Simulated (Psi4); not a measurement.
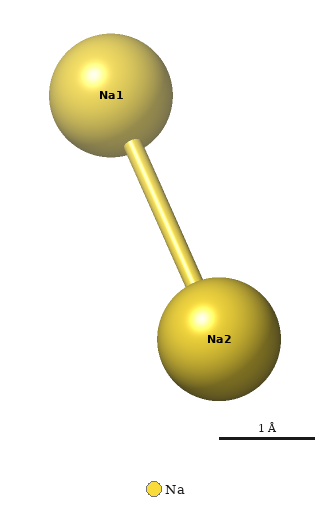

**Figure 1.** The structure (ball-and-stick view, seen at an oblique angle; atoms are numbered from 1 in the order of the input). Sticks mark near contacts.

**Frequency calculation, with input and output: Na$_{2}$ (part 1 of 2)**

- system: Na$_{2}$ (25681-79-2), SMILES [Na][Na]
- method: HF/def2-TZVP, RHF (Psi4 1.11)

The geometry was optimised with hf/def2-TZVP.

Input file (na2.in)
```
memory 1600 MB

molecule mol {
  0 1
  Na     0.000000     0.000000    -0.233197
  Na     0.000000     0.000000     2.970017
  symmetry c1
}

set globals {
  basis def2-TZVP
  reference rhf
  puream true
  scf_type pk
  rotational_symmetry_number 2
}

result, w = frequencies('scf', return_wfn=True)
print_variables()
```

Machine: 1 thread of Intel Xeon (Sapphire Rapids), 192 GiB of memory available, shared host.

Launched with:
```bash
psi4 -n 1 na2.in na2.out
```

What the program printed
```
Psi4 1.11 release

gradient() will perform analytic gradient computation.

   => Loading Basis Set <=

    Name: DEF2-TZVP
    Role: ORBITAL
    Keyword: BASIS

         ---------------------------------------------------------
                                   SCF
                              RHF Reference
                        1 Threads,   1525 MiB Core
         ---------------------------------------------------------

  ==> Geometry <==

    Molecular point group: c1
    Full point group: D_inf_h

    Geometry (in Angstrom), charge = 0, multiplicity = 1:

       Center              X                  Y                   Z               Mass
    ------------   -----------------  -----------------  -----------------  -----------------
         NA           0.000000000000     0.000000000000    -1.601607000000    22.989769282000
         NA           0.000000000000     0.000000000000     1.601607000000    22.989769282000

  Running in c1 symmetry.

  Rotational constants: A = ************  B =      0.14293  C =      0.14293 [cm^-1]
  Rotational constants: A = ************  B =   4284.89984  C =   4284.89984 [MHz]
  Nuclear repulsion =   19.989436388286890

  Charge       = 0
  Multiplicity = 1
  Electrons    = 22
  Nalpha       = 11
  Nbeta        = 11

  ==> Algorithm <==

  SCF Algorithm Type is PK.
  DIIS enabled.
  MOM disabled.
  Fractional occupation disabled.
  Guess Type is SAD.
  Energy threshold   = 1.00e-08
  Density threshold  = 1.00e-08
  Integral threshold = 1.00e-12

  ==> Primary Basis <==

  Basis Set: DEF2-TZVP
    Blend: DEF2-TZVP
    Number of shells: 24
    Number of basis functions: 64
    Number of Cartesian functions: 70
    Spherical Harmonics?: true
    Max angular momentum: 2

  ==> Integral Setup <==

  Using in-core PK algorithm.
   Calculation information:
      Number of atoms:                   2
      Number of AO shells:              24
      Number of primitives:             50
      Number of atomic orbitals:        70
      Number of basis functions:        64

      Integral cutoff                 1.00e-12
      Number of threads:                 1

  Performing in-core PK
  Using 4328480 doubles for integral storage.
  We computed 40728 shell quartets total.
  Whereas there are 45150 unique shell quartets.

  ==> DiskJK: Disk-Based J/K Matrices <==

    J tasked:                  Yes
    K tasked:                  Yes
    wK tasked:                  No
    Memory [MiB]:             1144
    Schwarz Cutoff:          1E-12

  Minimum eigenvalue in the overlap matrix is 7.1975403132E-03.
  Reciprocal condition number of the overlap matrix is 1.9093825907E-03.
    Using symmetric orthogonalization.

  ==> Pre-Iterations <==

  SCF Guess: Superposition of Atomic Densities via on-the-fly atomic UHF (no occupation information).

   -------------------------
    Irrep   Nso     Nmo
   -------------------------
     A         64      64
   -------------------------
    Total      64      64
   -------------------------

  ==> Iterations <==

                        Total Energy        Delta E     RMS |[F,P]|

   @RHF iter SAD:  -323.51113064049724   -3.23511e+02   0.00000e+00
   @RHF iter   1:  -323.69956924235970   -1.88439e-01   1.28899e-03 DIIS/ADIIS
   @RHF iter   2:  -323.70289041314118   -3.32117e-03   3.36357e-04 DIIS/ADIIS
   @RHF iter   3:  -323.70310294424280   -2.12531e-04   6.27132e-05 DIIS
   @RHF iter   4:  -323.70314894499717   -4.60008e-05   2.64055e-05 DIIS
   @RHF iter   5:  -323.70316030048338   -1.13555e-05   8.62036e-06 DIIS
   @RHF iter   6:  -323.70316155551228   -1.25503e-06   4.35226e-07 DIIS
   @RHF iter   7:  -323.70316155850452   -2.99224e-09   7.57241e-08 DIIS
   @RHF iter   8:  -323.70316155859820   -9.36780e-11   9.67262e-09 DIIS
  Energy and wave function converged.

  ==> Post-Iterations <==

    Orbital Energies [Eh]
    ---------------------

    Doubly Occupied:

       1A    -40.464529     2A    -40.464524     3A     -2.785341
       4A     -2.785275     5A     -1.506759     6A     -1.506077
       7A     -1.506077     8A     -1.505868     9A     -1.505868
      10A     -1.505454    11A     -0.164153

    Virtual:

      12A      0.003860    13A      0.037683    14A      0.037683
      15A      0.048328    16A      0.074032    17A      0.074032
      18A      0.089415    19A      0.096047    20A      0.137811
      21A      0.216426    22A      0.223453    23A      0.223453
      24A      0.262430    25A      0.262430    26A      0.267365
      27A      0.267365    28A      0.283780    29A      0.283780
      30A      0.310854    31A      0.323319    32A      0.323319
      33A      0.367061    34A      0.420518    35A      0.420518
      36A      0.595170    37A      1.230781    38A      1.230781
      39A      1.248208    40A      1.248208    41A      1.260600
      42A      1.260600    43A      1.261927    44A      1.261927
      45A      1.267832    46A      1.284661    47A      1.466914
      48A      1.466914    49A      1.493569    50A      1.493569
      51A      1.568205    52A      1.574594    53A      3.851533
      54A      4.127943    55A      6.186578    56A      6.186578
      57A      6.194139    58A      6.194139    59A      6.199308
      60A      6.199308    61A      6.201599    62A      6.201599
      63A      6.202797    64A      6.225198

    Final Occupation by Irrep:
              A
    DOCC [    11 ]
    NA   [    11 ]
    NB   [    11 ]

  @RHF Final Energy:  -323.70316155859820

   => Energetics <=

    Nuclear Repulsion Energy =             19.9894363882868902
    One-Electron Energy =                -495.9853440150428696
    Two-Electron Energy =                 152.2927460681577259
    Total Energy =                       -323.7031615585982536

Computation Completed

Properties will be evaluated at   0.000000,   0.000000,   0.000000 [a0]

Properties computed using the SCF density matrix

 Multipole Moments:

 ------------------------------------------------------------------------------------
     Multipole            Electronic (a.u.)      Nuclear  (a.u.)        Total (a.u.)
 ------------------------------------------------------------------------------------

 L = 1.  Multiply by 2.5417464519 to convert [e a0] to [Debye]
 Dipole X            :         -0.0000000            0.0000000           -0.0000000
 Dipole Y            :          0.0000000            0.0000000            0.0000000
 Dipole Z            :          0.0000000            0.0000000            0.0000000
 Magnitude           :                                                    0.0000000

 ------------------------------------------------------------------------------------

	total time  =          1 seconds =       0.02 minutes

         ------------------------------------------------------------
                                   SCF GRAD
         ------------------------------------------------------------

  ==> Geometry <==

    Molecular point group: c1
    Full point group: D_inf_h

    Geometry (in Angstrom), charge = 0, multiplicity = 1:

       Center              X                  Y                   Z               Mass
    ------------   -----------------  -----------------  -----------------  -----------------
         NA           0.000000000000     0.000000000000    -1.601607000000    22.989769282000
         NA           0.000000000000     0.000000000000     1.601607000000    22.989769282000

  Nuclear repulsion =   19.989436388286890

  ==> Basis Set <==

  Basis Set: DEF2-TZVP
    Blend: DEF2-TZVP
    Number of shells: 24
    Number of basis functions: 64
    Number of Cartesian functions: 70
    Spherical Harmonics?: true
    Max angular momentum: 2

  ==> DirectJKGrad: Integral-Direct SCF Gradients <==

    Gradient:                    1
    J tasked:                  Yes
    K tasked:                  Yes
    wK tasked:                  No
    Integrals threads:           1
    Schwarz Cutoff:          1E-12

  -Total Gradient:
     Atom            X                  Y                   Z
    ------   -----------------  -----------------  -----------------
       1        0.000000000000    -0.000000000000     0.000000075391
       2       -0.000000000000     0.000000000000    -0.000000075391

	total time  =          1 seconds =       0.02 minutes

  Based on options and gradient (rms=4.35E-08), recommend projecting translations and projecting rotations.
hessian() will perform analytic frequency computation.

   => Loading Basis Set <=

    Name: DEF2-TZVP
    Role: ORBITAL
    Keyword: BASIS

         ---------------------------------------------------------
                                   SCF
                              RHF Reference
                        1 Threads,   1525 MiB Core
         ---------------------------------------------------------

  ==> Geometry <==

    Molecular point group: c1
    Full point group: D_inf_h

    Geometry (in Angstrom), charge = 0, multiplicity = 1:

       Center              X                  Y                   Z               Mass
    ------------   -----------------  -----------------  -----------------  -----------------
         NA           0.000000000000     0.000000000000    -1.601607000000    22.989769282000
         NA           0.000000000000     0.000000000000     1.601607000000    22.989769282000

  Running in c1 symmetry.

  Rotational constants: A = ************  B =      0.14293  C =      0.14293 [cm^-1]
  Rotational constants: A = ************  B =   4284.89984  C =   4284.89984 [MHz]
  Nuclear repulsion =   19.989436388286890

  Charge       = 0
  Multiplicity = 1
  Electrons    = 22
  Nalpha       = 11
  Nbeta        = 11

  ==> Algorithm <==

  SCF Algorithm Type is PK.
  DIIS enabled.
  MOM disabled.
  Fractional occupation disabled.
  Guess Type is SAD.
  Energy threshold   = 1.00e-08
  Density threshold  = 1.00e-08
  Integral threshold = 1.00e-12

  ==> Primary Basis <==

  Basis Set: DEF2-TZVP
    Blend: DEF2-TZVP
    Number of shells: 24
    Number of basis functions: 64
    Number of Cartesian functions: 70
    Spherical Harmonics?: true
    Max angular momentum: 2

  ==> Integral Setup <==

  Using in-core PK algorithm.
   Calculation information:
      Number of atoms:                   2
      Number of AO shells:              24
      Number of primitives:             50
      Number of atomic orbitals:        70
      Number of basis functions:        64

      Integral cutoff                 1.00e-12
      Number of threads:                 1

  Performing in-core PK
  Using 4328480 doubles for integral storage.
  We computed 40728 shell quartets total.
  Whereas there are 45150 unique shell quartets.

  ==> DiskJK: Disk-Based J/K Matrices <==

    J tasked:                  Yes
    K tasked:                  Yes
    wK tasked:                  No
    Memory [MiB]:             1144
    Schwarz Cutoff:          1E-12

  Minimum eigenvalue in the overlap matrix is 7.1975403132E-03.
  Reciprocal condition number of the overlap matrix is 1.9093825907E-03.
    Using symmetric orthogonalization.

  ==> Pre-Iterations <==

  SCF Guess: Superposition of Atomic Densities via on-the-fly atomic UHF (no occupation information).

   -------------------------
    Irrep   Nso     Nmo
   -------------------------
     A         64      64
   -------------------------
    Total      64      64
   -------------------------

  ==> Iterations <==

                        Total Energy        Delta E     RMS |[F,P]|

   @RHF iter SAD:  -323.51113064049724   -3.23511e+02   0.00000e+00
   @RHF iter   1:  -323.69956924235970   -1.88439e-01   1.28899e-03 DIIS/ADIIS
   @RHF iter   2:  -323.70289041314118   -3.32117e-03   3.36357e-04 DIIS/ADIIS
   @RHF iter   3:  -323.70310294424280   -2.12531e-04   6.27132e-05 DIIS
   @RHF iter   4:  -323.70314894499717   -4.60008e-05   2.64055e-05 DIIS
   @RHF iter   5:  -323.70316030048338   -1.13555e-05   8.62036e-06 DIIS
   @RHF iter   6:  -323.70316155551228   -1.25503e-06   4.35226e-07 DIIS
   @RHF iter   7:  -323.70316155850452   -2.99224e-09   7.57241e-08 DIIS
   @RHF iter   8:  -323.70316155859820   -9.36780e-11   9.67262e-09 DIIS
  Energy and wave function converged.

  ==> Post-Iterations <==

    Orbital Energies [Eh]
    ---------------------

    Doubly Occupied:

       1A    -40.464529     2A    -40.464524     3A     -2.785341
       4A     -2.785275     5A     -1.506759     6A     -1.506077
       7A     -1.506077     8A     -1.505868     9A     -1.505868
      10A     -1.505454    11A     -0.164153

    Virtual:

      12A      0.003860    13A      0.037683    14A      0.037683
      15A      0.048328    16A      0.074032    17A      0.074032
      18A      0.089415    19A      0.096047    20A      0.137811
      21A      0.216426    22A      0.223453    23A      0.223453
      24A      0.262430    25A      0.262430    26A      0.267365
      27A      0.267365    28A      0.283780    29A      0.283780
      30A      0.310854    31A      0.323319    32A      0.323319
      33A      0.367061    34A      0.420518    35A      0.420518
      36A      0.595170    37A      1.230781    38A      1.230781
      39A      1.248208    40A      1.248208    41A      1.260600
      42A      1.260600    43A      1.261927    44A      1.261927
      45A      1.267832    46A      1.284661    47A      1.466914
      48A      1.466914    49A      1.493569    50A      1.493569
      51A      1.568205    52A      1.574594    53A      3.851533
      54A      4.127943    55A      6.186578    56A      6.186578
      57A      6.194139    58A      6.194139    59A      6.199308
      60A      6.199308    61A      6.201599    62A      6.201599
      63A      6.202797    64A      6.225198

    Final Occupation by Irrep:
              A
    DOCC [    11 ]
    NA   [    11 ]
    NB   [    11 ]

  @RHF Final Energy:  -323.70316155859820

   => Energetics <=

    Nuclear Repulsion Energy =             19.9894363882868902
    One-Electron Energy =                -495.9853440150428696
    Two-Electron Energy =                 152.2927460681577259
    Total Energy =                       -323.7031615585982536

Computation Completed

Properties will be evaluated at   0.000000,   0.000000,   0.000000 [a0]

Properties computed using the SCF density matrix

 Multipole Moments:

 ------------------------------------------------------------------------------------
     Multipole            Electronic (a.u.)      Nuclear  (a.u.)        Total (a.u.)
```

Run time: the Psi4 run behind this (2 atoms in its input) took 18 s on one thread of Intel Xeon Platinum 8488C (Sapphire Rapids). The machine was shared with other jobs, which can slow a run.
